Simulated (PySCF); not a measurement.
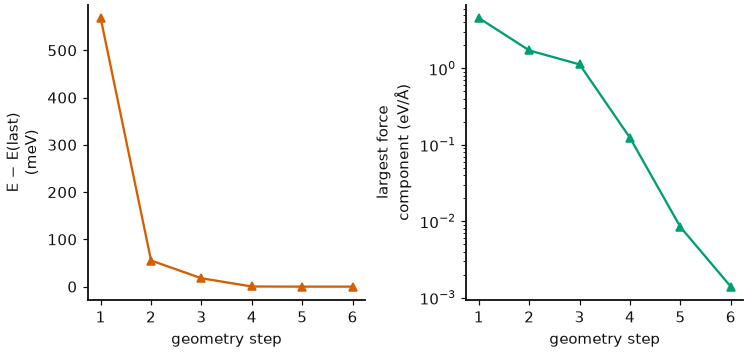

History of a geometry optimisation. The start has point group C2v, which is kept. A held symmetry can leave a saddle point.

The run: OsS2 molecule, by RKS-based PBE0, Os def2-TZVP with ECP60, S def2-TZVP; non-relativistic Hamiltonian with scalar-relativistic core potentials; density fitting (PySCF 2.14.0).

How did the optimisation end?

The optimisation met its thresholds at geometry 6, counting the start as the first. The energy fell by about 570 meV from the first step to the last. The largest force component goes from about 4.6 eV/Å at the start to 1.4 × 10⁻³ eV/Å at the end.

Time and hardware: the PySCF run behind this (3 atoms in its input) took 15 s of wall time on 4 threads (processor not recorded).
